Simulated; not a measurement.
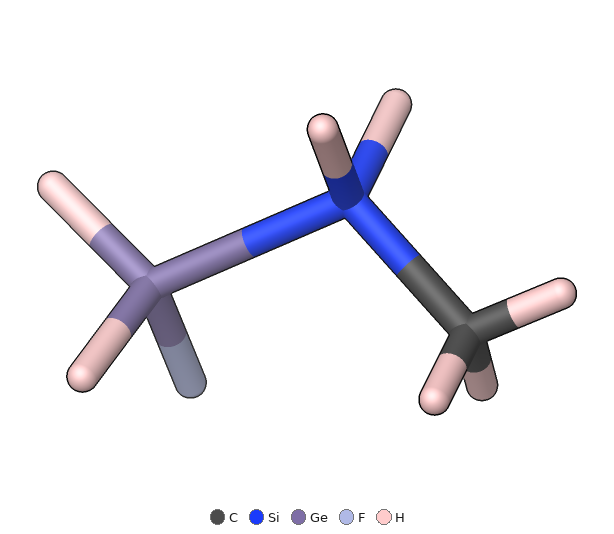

A stick model of a molecule.

The geometry was computed by an optimisation with PBE0-D4/def2-TZVP. No frequency run is at hand to confirm it as a minimum.

Question: What is the molecular formula?

Answer: CH₇FGeSi, 11 atoms: 1 carbon, 7 hydrogen, 1 fluorine, 1 germanium and 1 silicon.

Question: Give the symmetry (Schoenflies symbol).

Answer: C1.

Question: Name some functional groups or characteristic bonds that it holds.

Answer: Among them: Si–H bond.

Question: How many bonds of each kind are drawn?

Answer: 3 C–H, 2 Si–H, 2 Ge–H, 1 C–Si, 1 Ge–Si, 1 F–Ge.

Question: Give a SMILES string for it.

Answer: C[SiH2][GeH2][F]

More results for the same structure follow; atom numbers are the same in all pictures, views and colours differ.

**Geometry**

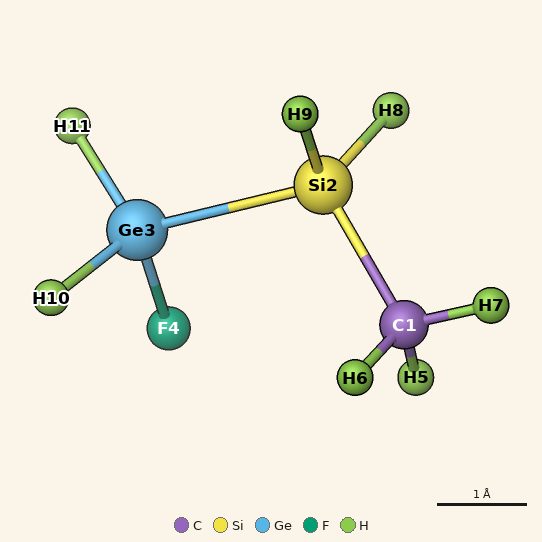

Atoms carry their numbers in the input. No frequency run is at hand to confirm it as a minimum.

Question: Describe the coordination of atom 2.

Answer: Si2 has 4 neighbours (C1 at 1.87, Ge3 at 2.39, H8 at 1.49, H9 at 1.49 Å); the arrangement is tetrahedral.

Question: How are the neighbours of atom 3 arranged?

Answer: Ge3 has 4 neighbours (Si2 at 2.39, F4 at 1.76, H10 at 1.54, H11 at 1.54 Å); the arrangement is tetrahedral.

Question: Describe the coordination of atom 1.

Answer: C1 has 4 neighbours (Si2 at 1.87, H5 at 1.09, H6 at 1.09, H7 at 1.09 Å); the arrangement is tetrahedral.

Question: What is the dihedral angle C1–Si2–Ge3–F4?

Answer: 51° in size, that is gauche.

**Electronic properties**

No frequency run is at hand to confirm it as a minimum. Properties computed with RKS PBE0-D4/def2-TZVPP.

Question: Estimate the LUMO energy (Kohn–Sham orbital).

Answer: −0.52 eV.

Question: What is the HOMO energy (Kohn–Sham orbital)?

Answer: −8.11 eV.

Question: Give the dispersion correction at this level.

Answer: −17.6 kJ/mol.

**Dipole moment**

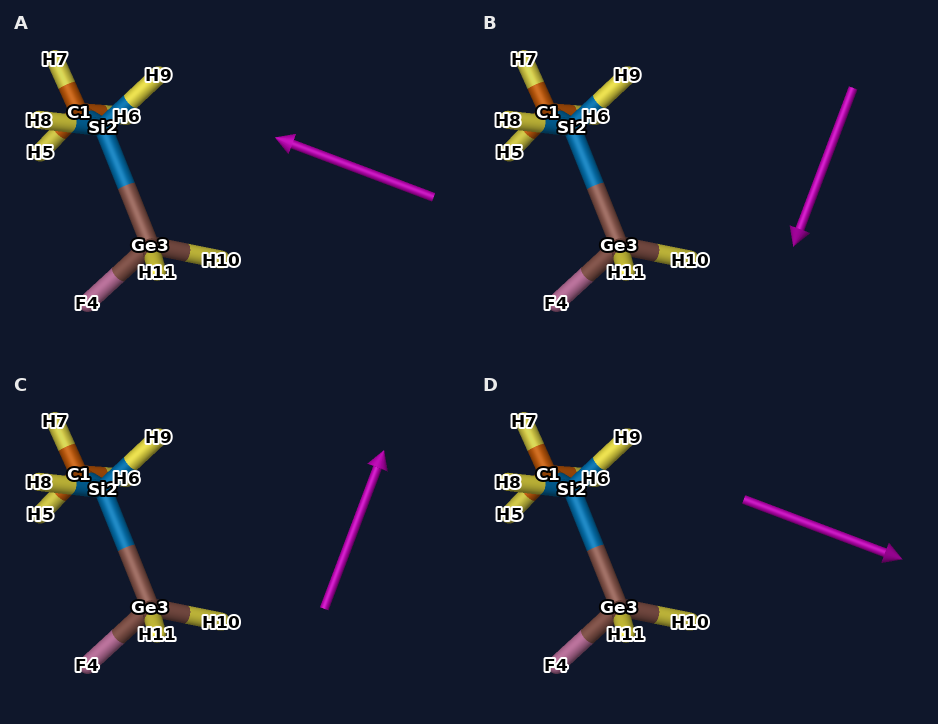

The same molecule four times, each with an arrow. No frequency run is at hand to confirm it as a minimum. Properties computed with RKS ωB97M-V/def2-TZVPP.

Question: Which arrow points along the dipole moment, from the negative to the positive end?

Answer: C. The dipole moment is 2.29 D; it points from the side of F4 to the side of H9 (the outermost atoms at the two ends).

**Charges**

The questions are on Mulliken charges. No frequency run is at hand to confirm it as a minimum. Method: RKS PBE0-D4/def2-TZVP.

Give the Mulliken charges atom by atom.

```
atom  value (e)
  C1      −0.49
 Si2       0.05
 Ge3       0.41
  F4      −0.40
  H5       0.16
  H6       0.15
  H7       0.15
  H8      −0.01
  H9      −0.01
 H10       0.00
 H11       0.00
```

Mulliken values depend strongly on the basis set and can even reverse the polarity of a bond.

Wall-clock times with 11 atoms in the input: PBE0-D4/def2-TZVPP single point, 2.8 s; wB97M-V/def2-TZVPP single point, 11 s; PBE0-D4/def2-TZVP relaxation, 41 s. They ran on 4 threads of Arm Neoverse V2. Launch command: `dft run in.yaml --threads 4 --pin off --events-out ev --progress --plain --max-ram 10444MiB`. This isn't a like-for-like benchmark. The hosts were shared with other jobs. The program was a development build.
